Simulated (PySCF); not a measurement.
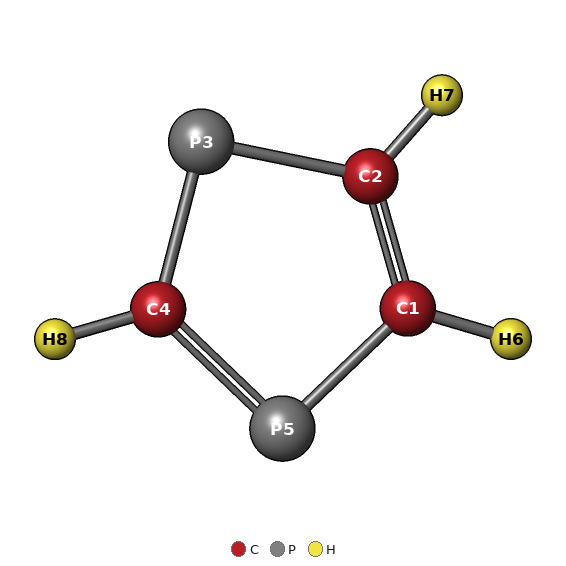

Charge −1, singlet. The computed structure is the end point of a GFN2-xTB optimisation. No frequency run is at hand to confirm it as a minimum. Method: B3LYP/pcJ-1 indirect spin-spin coupling, non-relativistic, gas phase (PySCF 2.14.0). Isotopes: 13C, 1H, 31P.

Give the spin–spin coupling constants of these pairs, with the number of bonds between them: C2/P3, P3/C4, C2/H6, P5/H7.

```
  pair  bonds apart  J (Hz)
C2, P3            1   −38.7
P3, C4            1   −55.9
C2, H6            2     1.9
P5, H7            3    11.2
```

The geometry is semi-empirical. Around P such bond lengths and angles can be off by a tenth of an ångström or more and by several degrees, and values that hang on the shape move with them.

Cost: the B3LYP/pcJ-1 indirect spin-spin coupling run behind this (8 atoms in its input) took 11 s (wall time) on one thread of AMD EPYC 9R45, with a peak memory of 0.74 GiB. The host was shared, so the time is rough.
